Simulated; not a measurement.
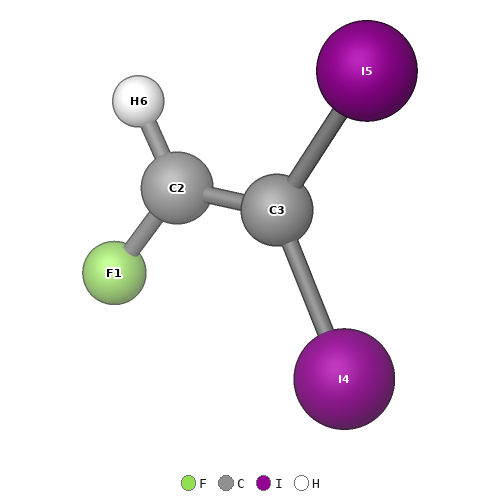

The system is C₂HFI₂, SMILES FC=C(I)I; the picture shows the reference structure. The first coordinate is: bond length C2–C3; the second: dihedral F1–C2–C3–I4. Nothing is relaxed (all other coordinates rigid). The scan uses a 7 × 8 grid; 35 points were computed and 21 follow by symmetry. Points are written as (first, second). All energies are given in kJ/mol relative to the relaxed molecule at the same level. Energies and slopes of some neighbouring points disagree (a jump in structure or state, or too coarse a mesh). The dihedral twists a double bond; near 90° a spin-restricted reference is unreliable. Computed with RKS PBE-D4/def2-TZVP.

Its coordinates:

```xyz
6

F     0.0934   -1.3056    1.3482
C     0.2091   -0.1014    0.7575
C    -0.1174    0.0997   -0.5234
I    -0.8383   -1.4433   -1.7242
I     0.1051    2.0154   -1.3315
H     0.5901    0.6713    1.4272
```

Range: bond length C2–C3 from 1.150 to 1.872 Å; dihedral F1–C2–C3–I4 from −180 to 135°.

What landscape does the calculation give?

Answer. The lowest grid point is at (1.391 Å, 0°), 7 kJ/mol from the relaxed molecule at the same level. Some other grid points that lie below all their computed neighbours, which need not make them true minima: (1.391 Å, −180°) (0.8 kJ/mol higher). The highest grid point, (1.872 Å, −90°), lies 455 kJ/mol above the lowest.

```
dihedral F1–C2–C3–I4 ↓, bond length C2–C3 →  1.150  1.270  1.391  1.511  1.631  1.752  1.872
                                        135    223     94     80    124    194    274    353
                                         90    460    312    276    297    344    402    462
                                         45    223     94     80    123    194    273    352
                                          0    137     14      7     59    137    224    310
                                        −45    223     94     80    123    194    273    352
                                        −90    460    312    276    297    344    402    462
                                       −135    223     94     80    124    194    274    353
                                       −180    139     15      8     59    137    225    310
```

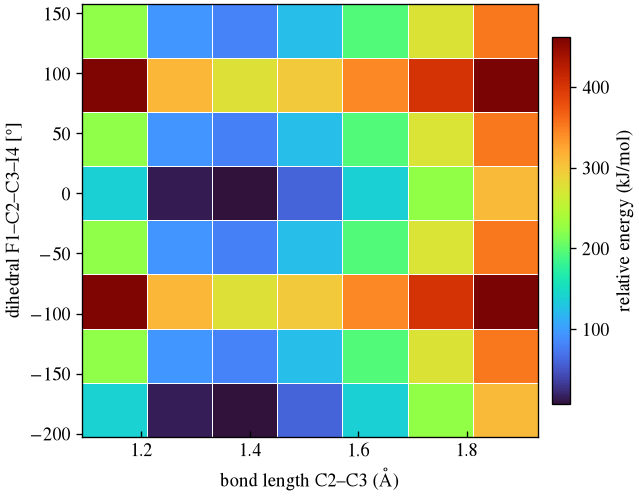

In the figure: one coloured cell a grid point.

The whole map (35 points run) took 7.8 min on 1 thread of Arm Neoverse V1, with other jobs on the host.
